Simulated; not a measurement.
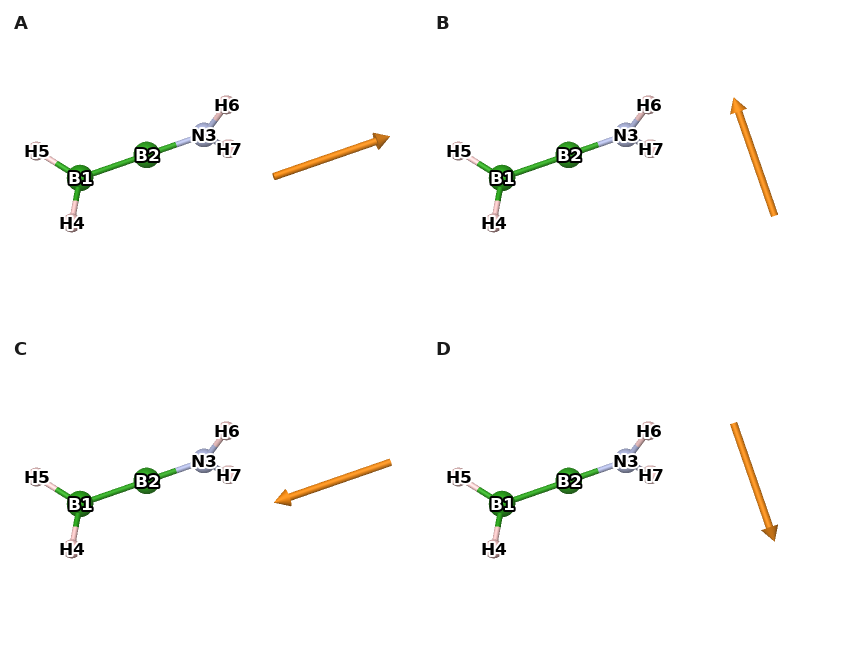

The same molecule four times, each with an arrow. State: neutral, doublet. The geometry was computed by an optimisation with PBE-D4/def2-SVP. No frequency run is at hand to confirm it as a minimum. Method: UKS PBE-D4/def2-SVP.

Which arrow points along the dipole moment, from the negative to the positive end?

Answer. A. The dipole moment is 4.34 D; it points from the side of H4, H5 to the side of H6, H7 (the outermost atoms at the two ends).

Timing: the run behind this (7 atoms in its input) took 15 s of wall time on 2 threads of Arm Neoverse V1. The host was shared, so the time is rough. The program was a development build.
